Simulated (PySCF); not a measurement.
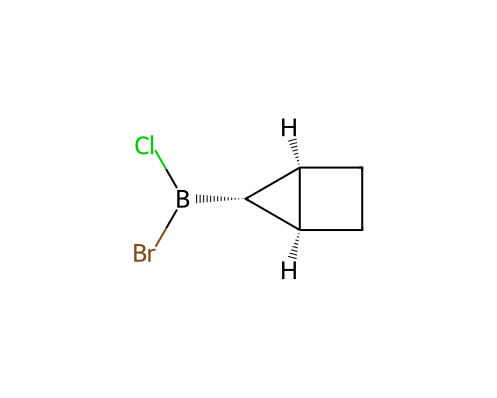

The computed structure is the end point of a GFN2-xTB optimisation. No frequency run is at hand to confirm it as a minimum. Level of theory: PBE0/def2-SVPD, gas phase (PySCF 2.14.0). Excitations: vertical, linear response.

Q: Give the brightest of the 8 lowest singlets at this level.

A: 6.05 eV.

Q: Give the mean static polarisability at this level.

A: 103.0 bohr³.

Q: Give the dipole moment at this level.

A: 2.28 D.

Q: Give the HOMO energy (Kohn–Sham orbital) at this level.

A: −7.94 eV.

The geometry is semi-empirical. Around B, Br such bond lengths and angles can be off by a tenth of an ångström or more and by several degrees, and values that hang on the shape move with them.

The TDDFT PBE0/def2-SVPD run behind this (15 atoms in its input) took 2.1 min on one thread of Intel Xeon at 2.5 GHz, with a peak memory of 1.1 GiB. The host was shared with other jobs, which can slow a run.
